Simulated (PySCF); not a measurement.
## Electronic structure of SnSb (doublet) in real space

```yaml
atoms:
  - { symbol: Sn, position_ang: [0.0000, 0.0000, -1.3290] }
  - { symbol: Sb, position_ang: [0.0000, 0.0000, 1.3180] }
```

Core potentials replace the inner electrons of Sn and Sb.

Theory: PBE0/cc-pVDZ(-PP), non-relativistic Hamiltonian with scalar-relativistic core potentials where named, at a bond length of 2.647 Å in PySCF 2.14.0.

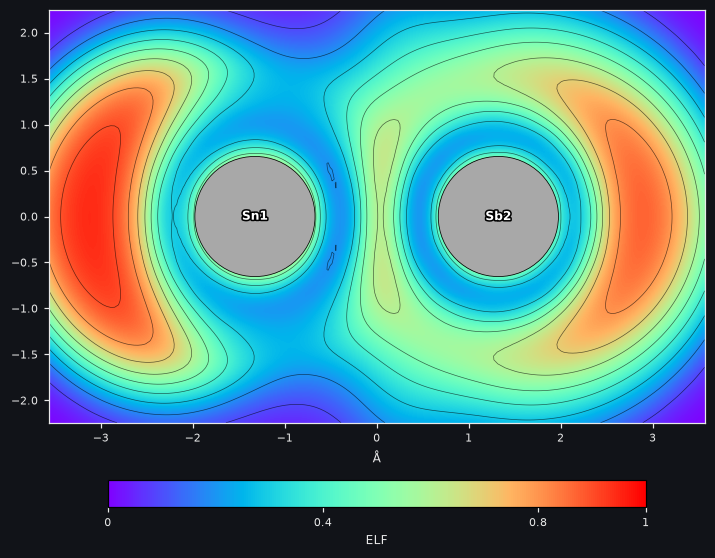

Figure 1. Electron localisation function on a plane that holds the molecular axis. Grey discs cover the atomic cores.

Question: Describe what can be read from this map.

Answer:
- The plane passes through Sn and Sb nuclei.
- Sn–Sb (2.65 Å): the ELF reaches about 0.60 near the midpoint.
- The ELF also peaks beside Sb2, away from the bonds: non-bonding electrons, paired or unpaired.

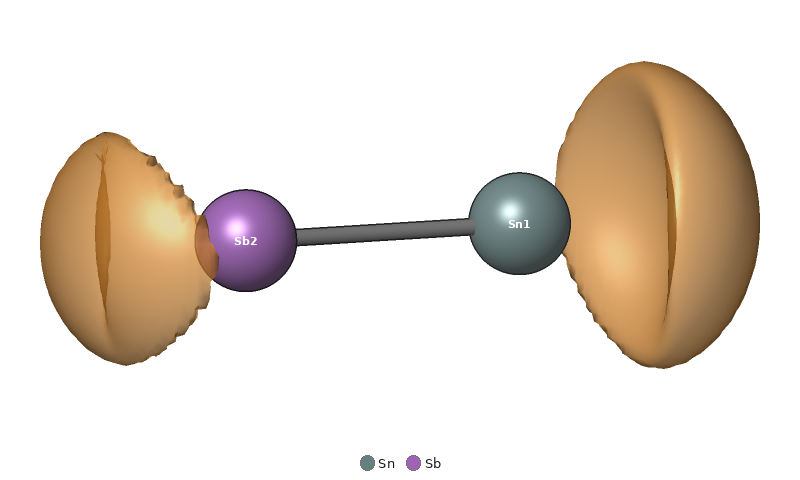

Figure 2. Isosurface of the ELF at 0.8 (orange), seen from one side. Core shells and regions of very low density are left out.

Question: What do the ELF domains correspond to?

Answer: At this value the surface marks out one lobe on Sb, pointing away from the bonds (non-bonding electrons) and one lobe on Sn, pointing away from the bonds (non-bonding electrons).
